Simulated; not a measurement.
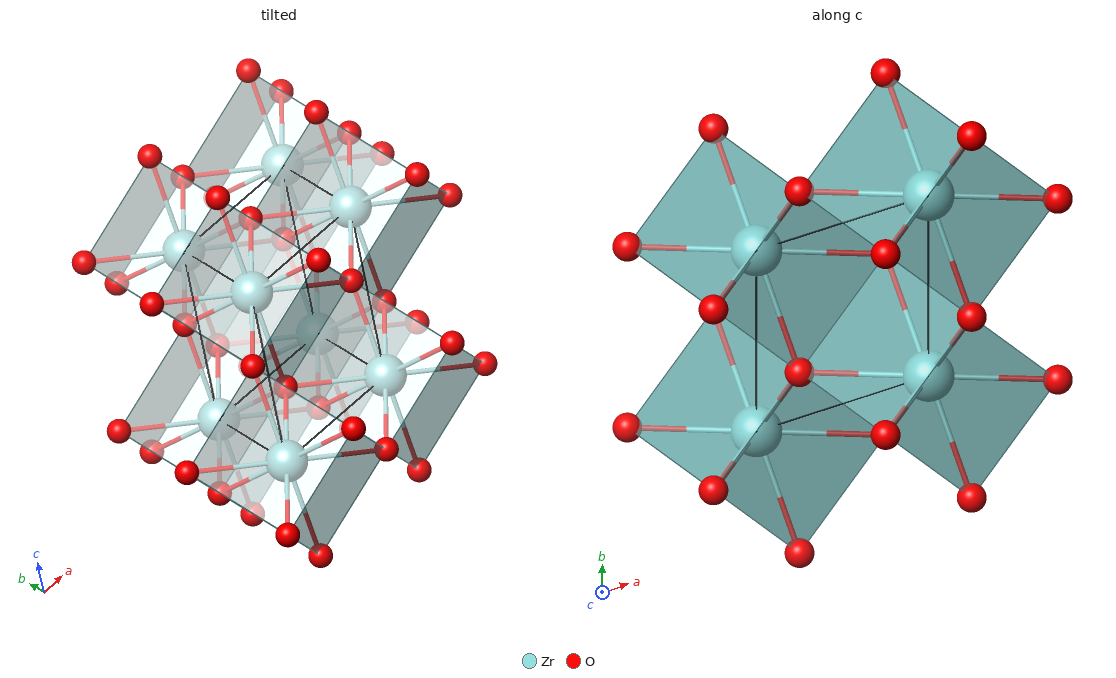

This polyhedral model is shown slightly off an axis and along the c axis. The simulation cell is outlined; an atom on or near a face, edge or corner is repeated at each equivalent position. Some atoms of the next cells are drawn as well.

This input was run:
```yaml
crystal:
  lattice:
    - [0.0, 2.5447135857, 2.4683721782]
    - [2.5447135857, 0.0, 2.4683721782]
    - [2.5447135857, 2.5447135857, 0.0]
  atoms:
    - { symbol: Zr, position: [0.0, 0.0, 0.0] }
    - { symbol: O, position: [0.25, 0.25, 0.25] }
    - { symbol: O, position: [0.75, 0.75, 0.75] }
kpoints:
  mp_grid: { grid: [8, 8, 8] }
hamiltonian:
  xc: r2scan
scf:
  occupations: { method: fixed }
dielectric: {}
```
Run as:
```sh
dft run input.yaml --threads 2 --pin off --max-ram 20275MiB --backend cpu --events-out ev --progress --plain --runs-dir out
```

Run with DFT, r2SCAN, plane waves, PAW and these settings: a kinetic-energy cutoff of 500 eV, the zone sampled with 8×8×8 points, no spin polarisation.

Q: Does it come out as a metal, or with a gap?

A: An insulator at this level, with a gap of 3.58 eV, indirect; the smallest direct gap is 4.11 eV.

Q: What value of the electronic dielectric constant results?

A: ε∞ averages 5.3.

Its origin is a structure type filled with these elements by a generator (whether the compound takes this form wasn't checked). The cell was then strained or its atoms displaced on purpose. An electronic-structure calculation with the program was run on it.

Cost: the run behind this (3 atoms in its input) took 30 s of wall time on 2 threads of AMD EPYC 7R13 (Zen 3), with a peak memory of 1 GiB. The host was shared, and the program was a development build.
